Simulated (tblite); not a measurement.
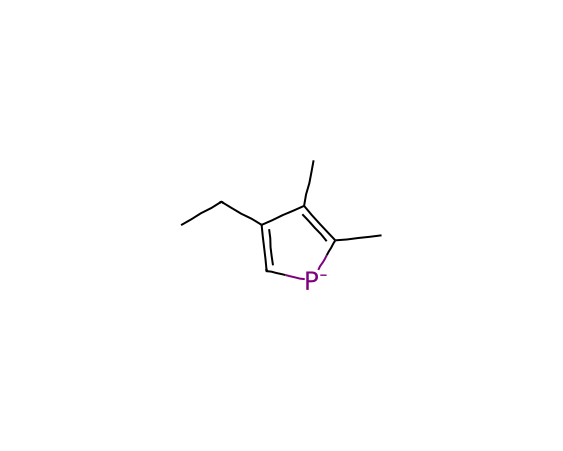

(Drawn from a calculation with tblite.)

Charge −1, singlet.

### Transcribe the drawing into SMILES.

CCc1c[p-]c(C)c1C

### What is the molecular formula?

C8H12P, charge -1.

### An optimisation with GFN2-xTB gave a structure of which point group?

C1. Other conformers may differ.
